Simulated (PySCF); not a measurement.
**C₂H₇BFP: core binding energies at several levels of theory**

Aim: compute the core binding energies of C₂H₇BFP (`C=C[B@@H-](F)[PH3+]`) at several levels, and see how far they spread and what each costs.

The runs use PySCF 2.14.0, with density-fitted response routines of our own; the level of theory stands in each step. All values are computed, except where a source is named. Atoms count from 0, in the outputs and in this text.

## (1) Starting geometry

12 atoms, charge 0, multiplicity 1; geometry from: GFN2-xTB. The atoms were then displaced at random by about 0.01 Å, so the start is not that level's minimum.

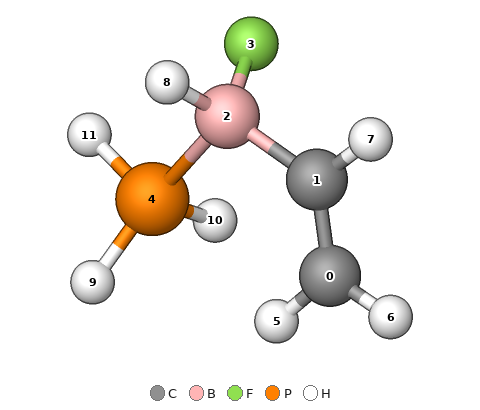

As it starts; carbon grey, boron pink, fluorine green, phosphorus orange, hydrogen white, atoms numbered.

## (2) Relaxing the molecule at PBE0-D3(BJ)/def2-SVP

Job settings and geometry (Å):

```
{"job": {"xc": "PBE0", "basis": "def2-SVP", "d3": "d3bj", "grid": 1, "shake": 0.01, "kind": "geom"}, "charge": 0, "multiplicity": 1}
C     -1.442910    -0.525420    -0.982150
C     -1.339490    -0.368640     0.320590
B     -0.115310     0.285670     1.069950
F      0.669000    -0.587500     1.892060
P      1.456940     0.465180    -0.238930
H     -0.686890    -0.161410    -1.667870
H     -2.323510    -0.932950    -1.457690
H     -2.131300    -0.712930     0.942580
H     -0.270850     1.345460     1.625970
H      1.782000     1.198410    -1.355520
H      1.836020    -0.777210    -0.665170
H      2.605990     0.743070     0.507150
```

On the command line:

```console
OMP_NUM_THREADS=1 python probes_run.py task.json out
```

The driver reads the jobs from task.json and runs them one after another.

Standard output:

```text
step   0  E = -545.85220111  max force = 0.026070
step   1  E = -545.86006001  max force = 0.006317
step   2  E = -545.86074972  max force = 0.003167
step   3  E = -545.86097570  max force = 0.002114
step   4  E = -545.86124012  max force = 0.004309
step   5  E = -545.86144065  max force = 0.003597
step   6  E = -545.86159531  max force = 0.003255
step   7  E = -545.86165999  max force = 0.001909
step   8  E = -545.86170254  max force = 0.001110
step   9  E = -545.86173649  max force = 0.000471
step  10  E = -545.86178056  max force = 0.000879
step  11  E = -545.86181612  max force = 0.001014
step  12  E = -545.86183853  max force = 0.000940
step  13  E = -545.86185449  max force = 0.000612
step  14  E = -545.86186657  max force = 0.000337
optimisation converged
```

Run time: 49 s. Hardware: 1 thread of Arm Neoverse V2, shared host; peak memory 0.46 GiB.

Along the way:

```
step  energy from step 0 (eV)  largest force component (eV/Å)
   0                   0.0000                          1.3406
   1                  -0.2139                          0.3248
   2                  -0.2326                          0.1629
   3                  -0.2388                          0.1087
   4                  -0.2460                          0.2216
   5                  -0.2514                          0.1850
   6                  -0.2556                          0.1674
   7                  -0.2574                          0.0982
   8                  -0.2585                          0.0571
   9                  -0.2595                          0.0242
  10                  -0.2607                          0.0452
  11                  -0.2616                          0.0521
  12                  -0.2622                          0.0483
  13                  -0.2627                          0.0315
  14                  -0.2630                          0.0173
```

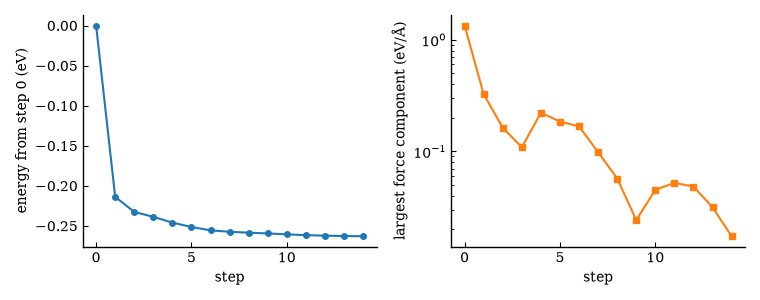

Energy and largest force along the relaxation.

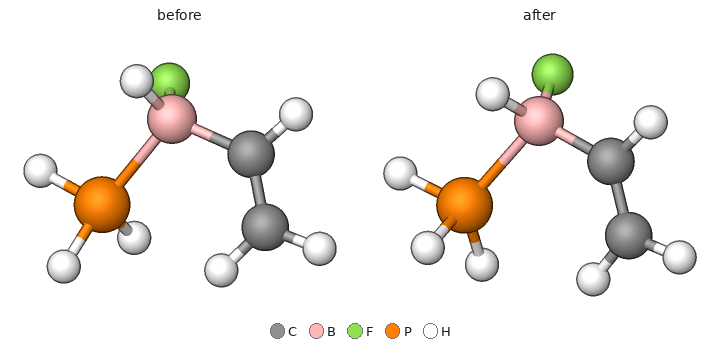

The geometry before (left) and after (right).

Distances of close pairs at the start and the end, largest changes first:

```
  bond  before (Å)  after (Å)  change (Å)
P4–H10       1.367      1.421      +0.053
 B2–F3       1.433      1.382      -0.051
 P4–H9       1.375      1.415      +0.041
 C1–H7       1.064      1.101      +0.037
 B2–P4       2.054      2.085      +0.032
 B2–H8       1.207      1.234      +0.027
 C0–C1       1.316      1.337      +0.021
P4–H11       1.398      1.415      +0.017
```

The end geometry stands in the next job.

```
                         at the end point                value
  point group (found at 0.08 Å tolerance)                   C1
rotational constants (GHz, main isotopes)  4.100, 3.076, 1.913
                        dipole moment (D)                 4.21
```

## (3) Core-electron binding energies: SCAN, X2C

Job settings and geometry (Å):

```
{"job": {"kind": "xps"}, "charge": 0, "multiplicity": 1}
C     -1.415885    -0.575755    -1.033463
C     -1.347323    -0.285112     0.269663
B     -0.085894     0.129168     1.138497
F      0.325712    -0.769313     2.104172
P      1.544292     0.359174    -0.141316
H     -0.527299    -0.589755    -1.679934
H     -2.356057    -0.823767    -1.537683
H     -2.295671    -0.313661     0.829072
H     -0.069111     1.304646     1.514207
H      1.476608     1.477387    -1.006325
H      2.063295    -0.614358    -1.036138
H      2.727087     0.670292     0.570799
```

With the program's defaults for keys left out, this is: delta-SCF UKS SCAN, pcX-2 on the ionised atom, pcseg-1 elsewhere, spin-free X2C.

Standard output:

```text
ground state, core basis on atom 0 (C), 140 functions
  cycle   1  E = -547.14617845  |g| = 5.90e-01
  cycle   2  E = -546.99814753  |g| = 1.05e+00
  cycle   3  E = -547.22756540  |g| = 1.47e-01
  cycle   4  E = -547.23215124  |g| = 4.46e-02
  cycle   5  E = -547.23253327  |g| = 2.06e-02
  cycle   6  E = -547.23263259  |g| = 7.42e-03
  cycle   7  E = -547.23264827  |g| = 1.05e-03
  cycle   8  E = -547.23265028  |g| = 3.05e-04
  E(ground) = -547.25346160 Eh
hole in C 1s of atom 0
  cycle   1  E = -535.99514064  |g| = 1.50e+00
  cycle   2  E = -534.70514715  |g| = 2.02e+00
  cycle   3  E = -536.43961666  |g| = 5.13e-01
  cycle   4  E = -536.52761702  |g| = 3.44e-01
  cycle   5  E = -536.56655964  |g| = 1.32e-01
  cycle   6  E = -536.57319515  |g| = 3.24e-02
  cycle   7  E = -536.57379765  |g| = 7.88e-03
  cycle   8  E = -536.57384525  |g| = 5.00e-03
  cycle   9  E = -536.57386584  |g| = 2.79e-03
  cycle  10  E = -536.57387734  |g| = 9.35e-04
  cycle  11  E = -536.57387836  |g| = 3.69e-04
  E(ion) = -536.59442111 Eh   <S^2> = 0.7869   hole on atom = 1.000   binding energy = 290.047 eV
ground state, core basis on atom 1 (C), 140 functions
  cycle   1  E = -547.23240611  |g| = 6.39e-02
  cycle   2  E = -547.23127854  |g| = 7.24e-02
  cycle   3  E = -547.23232378  |g| = 3.65e-02
  cycle   4  E = -547.23269456  |g| = 4.47e-03
  cycle   5  E = -547.23270155  |g| = 4.45e-04
  E(ground) = -547.25338122 Eh
hole in C 1s of atom 1
  cycle   1  E = -536.00946386  |g| = 1.51e+00
  cycle   2  E = -535.19498949  |g| = 1.90e+00
  cycle   3  E = -536.46624818  |g| = 5.13e-01
  cycle   4  E = -536.53946585  |g| = 3.02e-01
  cycle   5  E = -536.58557138  |g| = 5.55e-02
  cycle   6  E = -536.58710976  |g| = 1.19e-02
  cycle   7  E = -536.58726604  |g| = 8.48e-03
  cycle   8  E = -536.58735440  |g| = 5.93e-03
  cycle   9  E = -536.58741685  |g| = 4.33e-03
  cycle  10  E = -536.58748699  |g| = 3.47e-03
  cycle  11  E = -536.58752109  |g| = 1.69e-03
  cycle  12  E = -536.58753177  |g| = 7.34e-04
  cycle  13  E = -536.58753421  |g| = 2.63e-04
  E(ion) = -536.60778286 Eh   <S^2> = 0.8325   hole on atom = 1.000   binding energy = 289.681 eV
ground state, core basis on atom 2 (B), 140 functions
  cycle   1  E = -547.22624884  |g| = 5.50e-02
  cycle   2  E = -547.22555166  |g| = 6.08e-02
  cycle   3  E = -547.22633538  |g| = 2.90e-02
  cycle   4  E = -547.22654984  |g| = 9.41e-03
  cycle   5  E = -547.22657391  |g| = 1.71e-03
  cycle   6  E = -547.22657739  |g| = 4.20e-04
  E(ground) = -547.24987628 Eh
hole in B 1s of atom 2
  cycle   1  E = -539.60710341  |g| = 1.17e+00
  cycle   2  E = -538.63926682  |g| = 1.73e+00
  cycle   3  E = -539.92780419  |g| = 4.02e-01
  cycle   4  E = -539.96603713  |g| = 3.09e-01
  cycle   5  E = -540.01930916  |g| = 6.98e-02
  cycle   6  E = -540.02171094  |g| = 1.94e-02
  cycle   7  E = -540.02186842  |g| = 9.82e-03
  cycle   8  E = -540.02190678  |g| = 6.27e-03
  cycle   9  E = -540.02192953  |g| = 2.28e-03
  cycle  10  E = -540.02193926  |g| = 1.40e-03
  cycle  11  E = -540.02194647  |g| = 1.21e-03
  cycle  12  E = -540.02195336  |g| = 1.09e-03
  cycle  13  E = -540.02196398  |g| = 9.24e-04
  cycle  14  E = -540.02198317  |g| = 7.11e-04
  cycle  15  E = -540.02198074  |g| = 3.58e-04
  E(ion) = -540.04779232 Eh   <S^2> = 0.7798   hole on atom = 1.000   binding energy = 195.979 eV
ground state, core basis on atom 3 (F), 140 functions
  cycle   1  E = -547.27475138  |g| = 1.22e-01
  cycle   2  E = -547.27402820  |g| = 8.82e-02
  cycle   3  E = -547.27444674  |g| = 6.80e-02
  cycle   4  E = -547.27505537  |g| = 2.56e-03
  cycle   5  E = -547.27505780  |g| = 5.31e-04
  cycle   6  E = -547.27505704  |g| = 3.33e-04
  E(ground) = -547.29839775 Eh
hole in F 1s of atom 3
  cycle   1  E = -520.96964604  |g| = 2.58e+00
  cycle   2  E = -520.82717710  |g| = 2.15e+00
  cycle   3  E = -521.76861418  |g| = 4.42e-01
  cycle   4  E = -521.75093749  |g| = 4.28e-01
  cycle   5  E = -521.86335326  |g| = 7.65e-02
  cycle   6  E = -521.86635897  |g| = 3.00e-02
  cycle   7  E = -521.86684656  |g| = 4.23e-03
  cycle   8  E = -521.86685303  |g| = 2.04e-03
  cycle   9  E = -521.86685731  |g| = 6.35e-04
  cycle  10  E = -521.86685673  |g| = 3.13e-04
  E(ion) = -521.89887001 Eh   <S^2> = 0.7566   hole on atom = 1.000   binding energy = 691.156 eV
ground state, core basis on atom 4 (P), 151 functions
  cycle   1  E = -547.34465374  |g| = 3.50e-01
  cycle   2  E = -547.34235259  |g| = 1.51e-01
  cycle   3  E = -547.34021218  |g| = 1.90e-01
  cycle   4  E = -547.34590822  |g| = 8.78e-03
  cycle   5  E = -547.34592964  |g| = 2.77e-03
  cycle   6  E = -547.34593098  |g| = 1.27e-03
  cycle   7  E = -547.34593210  |g| = 2.10e-04
  E(ground) = -547.33700465 Eh
hole in P 1s of atom 4
  cycle   1  E = -467.12792446  |g| = 4.72e+00
  cycle   2  E = -463.92320003  |g| = 2.93e+00
  cycle   3  E = -455.95809956  |g| = 3.18e+00
  cycle   4  E = -468.12775215  |g| = 5.22e-01
  cycle   5  E = -468.13230269  |g| = 5.64e-01
  cycle   6  E = -468.25772381  |g| = 1.36e-01
  cycle   7  E = -468.26401915  |g| = 5.87e-02
  cycle   8  E = -468.26534338  |g| = 3.01e-02
  cycle   9  E = -468.26582048  |g| = 8.11e-03
  cycle  10  E = -468.26585563  |g| = 1.17e-03
  cycle  11  E = -468.26585439  |g| = 4.61e-04
  E(ion) = -468.25830889 Eh   <S^2> = 0.7520   hole on atom = 1.000   binding energy = 2151.841 eV
hole in P 2p of atom 4
  cycle   1  E = -541.86463098  |g| = 1.39e+00
  cycle   2  E = -538.92256662  |g| = 2.19e+00
  cycle   3  E = -541.85186954  |g| = 7.83e-01
  cycle   4  E = -542.22069213  |g| = 1.98e-01
  cycle   5  E = -542.21986067  |g| = 2.18e-01
  cycle   6  E = -542.24314705  |g| = 6.47e-02
  cycle   7  E = -542.24549198  |g| = 1.93e-02
  cycle   8  E = -542.24564447  |g| = 1.01e-02
  cycle   9  E = -542.24568605  |g| = 2.42e-03
  cycle  10  E = -542.24568974  |g| = 9.50e-04
  cycle  11  E = -542.24569023  |g| = 3.80e-04
  E(ion) = -542.24767651 Eh   <S^2> = 0.7536   hole on atom = 1.002   binding energy = 138.488 eV
  2p3/2 = 138.266 eV   2p1/2 = 139.158 eV
```

It took 31 s on 1 thread of Arm Neoverse V2, shared host; peak memory 0.54 GiB.

The holes in one table. −ε is the ground-state orbital energy:

```
     hole  stands for                  environment  ΔSCF (eV; 2p as the shell's mean)  −ε (eV)   ⟨S²⟩
C1s on C0          C0         terminal =CH2 carbon                             290.05    273.4  0.787
C1s on C1          C1                    alkene CH                             289.68    273.0  0.832
B1s on B2          B2   boron bonded to C, F, P, H                             195.98    180.4  0.780
F1s on F3          F3         fluorine bonded to B                             691.16    665.4  0.757
P1s on P4          P4  phosphorus bonded to B, 3 H                            2151.84   2094.3  0.752
P2p on P4          P4  phosphorus bonded to B, 3 H                             138.56    127.3  0.754
```

With the spin-orbit splitting: P4 2p3/2 138.27, 2p1/2 139.16 eV. The table gives each 2p level as the mean over the whole 2p shell (two parts 2p3/2, one part 2p1/2), which differs a little from the single hole in the log.

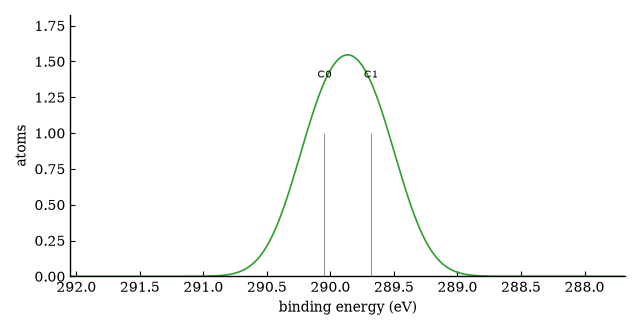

The C1s photoelectron lines, weighted by the number of atoms. Lines are broadened to a width of 0.60 eV (Gaussian).

## (4) Core holes by ΔSCF: B3LYP, X2C

Settings changed since step 3:

```diff
@@ -1,2 +1,2 @@
-{"job": {"kind": "xps"}, "charge": 0, "multiplicity": 1}
+{"job": {"kind": "xps", "xc": "B3LYP"}, "charge": 0, "multiplicity": 1}
 C     -1.415885    -0.575755    -1.033463
```

With the program's defaults for keys left out, this is: delta-SCF UKS B3LYP, pcX-2 on the ionised atom, pcseg-1 elsewhere, spin-free X2C.

Standard output:

```text
ground state, core basis on atom 0 (C), 140 functions
  cycle   1  E = -547.25793207  |g| = 5.48e-01
  cycle   2  E = -547.18539605  |g| = 8.52e-01
  cycle   3  E = -547.32937409  |g| = 9.11e-02
  cycle   4  E = -547.33103400  |g| = 3.61e-02
  cycle   5  E = -547.33132101  |g| = 9.83e-03
  cycle   6  E = -547.33134671  |g| = 3.86e-03
  cycle   7  E = -547.33135006  |g| = 6.46e-04
  cycle   8  E = -547.33135090  |g| = 1.16e-04
  E(ground) = -547.33128626 Eh
hole in C 1s of atom 0
  cycle   1  E = -536.09703831  |g| = 1.51e+00
  cycle   2  E = -535.40178955  |g| = 1.82e+00
  cycle   3  E = -536.61867935  |g| = 3.16e-01
  cycle   4  E = -536.65814643  |g| = 1.36e-01
  cycle   5  E = -536.66623336  |g| = 4.38e-02
  cycle   6  E = -536.66695933  |g| = 1.17e-02
  cycle   7  E = -536.66703320  |g| = 3.61e-03
  cycle   8  E = -536.66705047  |g| = 2.46e-03
  cycle   9  E = -536.66705716  |g| = 9.22e-04
  cycle  10  E = -536.66706065  |g| = 4.02e-04
  E(ion) = -536.66703466 Eh   <S^2> = 0.7688   hole on atom = 1.000   binding energy = 290.189 eV
ground state, core basis on atom 1 (C), 140 functions
  cycle   1  E = -547.33108022  |g| = 4.26e-02
  cycle   2  E = -547.33099213  |g| = 2.36e-02
  cycle   3  E = -547.33098410  |g| = 2.39e-02
  cycle   4  E = -547.33112891  |g| = 2.89e-03
  cycle   5  E = -547.33113139  |g| = 1.93e-04
  E(ground) = -547.33099942 Eh
hole in C 1s of atom 1
  cycle   1  E = -536.11291556  |g| = 1.51e+00
  cycle   2  E = -535.43566370  |g| = 1.84e+00
  cycle   3  E = -536.59822478  |g| = 4.27e-01
  cycle   4  E = -536.65416742  |g| = 2.28e-01
  cycle   5  E = -536.68045301  |g| = 2.97e-02
  cycle   6  E = -536.68093951  |g| = 5.98e-03
  cycle   7  E = -536.68099529  |g| = 4.38e-03
  cycle   8  E = -536.68102675  |g| = 2.67e-03
  cycle   9  E = -536.68104781  |g| = 1.40e-03
  cycle  10  E = -536.68105221  |g| = 5.68e-04
  cycle  11  E = -536.68105331  |g| = 1.37e-04
  E(ion) = -536.68095444 Eh   <S^2> = 0.7788   hole on atom = 1.000   binding energy = 289.802 eV
ground state, core basis on atom 2 (B), 140 functions
  cycle   1  E = -547.32736377  |g| = 3.48e-02
  cycle   2  E = -547.32736429  |g| = 1.71e-02
  cycle   3  E = -547.32740548  |g| = 1.16e-02
  cycle   4  E = -547.32743000  |g| = 2.75e-03
  cycle   5  E = -547.32743111  |g| = 2.23e-04
  E(ground) = -547.32745429 Eh
hole in B 1s of atom 2
  cycle   1  E = -539.69257176  |g| = 1.18e+00
  cycle   2  E = -539.05351639  |g| = 1.54e+00
  cycle   3  E = -540.05473806  |g| = 3.34e-01
  cycle   4  E = -540.08958811  |g| = 2.17e-01
  cycle   5  E = -540.11310414  |g| = 4.35e-02
  cycle   6  E = -540.11399650  |g| = 1.30e-02
  cycle   7  E = -540.11407720  |g| = 3.40e-03
  cycle   8  E = -540.11408434  |g| = 1.58e-03
  cycle   9  E = -540.11408555  |g| = 5.56e-04
  cycle  10  E = -540.11408510  |g| = 2.27e-04
  E(ion) = -540.11414957 Eh   <S^2> = 0.7604   hole on atom = 1.000   binding energy = 196.284 eV
ground state, core basis on atom 3 (F), 140 functions
  cycle   1  E = -547.37979607  |g| = 8.44e-02
  cycle   2  E = -547.37954709  |g| = 5.47e-02
  cycle   3  E = -547.37975081  |g| = 3.94e-02
  cycle   4  E = -547.37996733  |g| = 2.39e-03
  cycle   5  E = -547.37996799  |g| = 7.93e-04
  cycle   6  E = -547.37996805  |g| = 1.94e-04
  E(ground) = -547.37980182 Eh
hole in F 1s of atom 3
  cycle   1  E = -521.08722018  |g| = 2.60e+00
  cycle   2  E = -521.09806656  |g| = 2.10e+00
  cycle   3  E = -521.95300249  |g| = 3.11e-01
  cycle   4  E = -521.95155234  |g| = 2.61e-01
  cycle   5  E = -521.99054925  |g| = 3.87e-02
  cycle   6  E = -521.99125173  |g| = 1.26e-02
  cycle   7  E = -521.99133700  |g| = 1.40e-03
  cycle   8  E = -521.99133764  |g| = 4.61e-04
  E(ion) = -521.99117357 Eh   <S^2> = 0.7544   hole on atom = 1.000   binding energy = 690.860 eV
ground state, core basis on atom 4 (P), 151 functions
  cycle   1  E = -547.42518816  |g| = 2.00e-01
  cycle   2  E = -547.42454150  |g| = 9.46e-02
  cycle   3  E = -547.42472395  |g| = 8.42e-02
  cycle   4  E = -547.42584842  |g| = 7.04e-03
  cycle   5  E = -547.42585279  |g| = 1.32e-03
  cycle   6  E = -547.42585512  |g| = 4.37e-04
  E(ground) = -547.42601800 Eh
hole in P 1s of atom 4
  cycle   1  E = -467.27703300  |g| = 4.76e+00
  cycle   2  E = -465.35115631  |g| = 2.73e+00
  cycle   3  E = -462.91239824  |g| = 2.32e+00
  cycle   4  E = -468.33809833  |g| = 3.47e-01
  cycle   5  E = -468.36344433  |g| = 3.05e-01
  cycle   6  E = -468.40725246  |g| = 7.46e-02
  cycle   7  E = -468.40910935  |g| = 1.64e-02
  cycle   8  E = -468.40922010  |g| = 5.01e-03
  cycle   9  E = -468.40922859  |g| = 3.64e-03
  cycle  10  E = -468.40923594  |g| = 4.07e-04
  E(ion) = -468.40942149 Eh   <S^2> = 0.7517   hole on atom = 1.000   binding energy = 2150.151 eV
hole in P 2p of atom 4
  cycle   1  E = -541.96851675  |g| = 1.37e+00
  cycle   2  E = -540.39129563  |g| = 1.77e+00
  cycle   3  E = -542.09347477  |g| = 6.14e-01
  cycle   4  E = -542.33105777  |g| = 1.09e-01
  cycle   5  E = -542.33659034  |g| = 9.24e-02
  cycle   6  E = -542.34017819  |g| = 3.92e-02
  cycle   7  E = -542.34097255  |g| = 9.03e-03
  cycle   8  E = -542.34102123  |g| = 1.44e-03
  cycle   9  E = -542.34102142  |g| = 7.84e-04
  cycle  10  E = -542.34102190  |g| = 3.14e-04
  E(ion) = -542.34121478 Eh   <S^2> = 0.7523   hole on atom = 1.002   binding energy = 138.365 eV
  2p3/2 = 138.134 eV   2p1/2 = 139.020 eV
```

Run time: 35 s. Hardware: 1 thread of Arm Neoverse V2, shared host; peak memory 0.55 GiB.

The holes in one table. −ε is the ground-state orbital energy:

```
     hole  stands for                  environment  ΔSCF (eV; 2p as the shell's mean)  −ε (eV)   ⟨S²⟩
C1s on C0          C0         terminal =CH2 carbon                             290.19    276.8  0.769
C1s on C1          C1                    alkene CH                             289.80    276.3  0.779
B1s on B2          B2   boron bonded to C, F, P, H                             196.28    184.0  0.760
F1s on F3          F3         fluorine bonded to B                             690.86    670.8  0.754
P1s on P4          P4  phosphorus bonded to B, 3 H                            2150.15   2103.8  0.752
P2p on P4          P4  phosphorus bonded to B, 3 H                             138.43    129.6  0.752
```

With the spin-orbit splitting: P4 2p3/2 138.13, 2p1/2 139.02 eV. The table gives each 2p level as the mean over the whole 2p shell (two parts 2p3/2, one part 2p1/2), which differs a little from the single hole in the log.

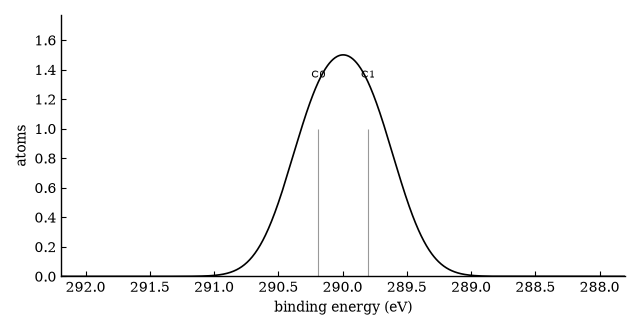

The C1s photoelectron lines, weighted by the number of atoms. Lines are broadened to a width of 0.60 eV (Gaussian).

(Part 1 of 4 ends here.)
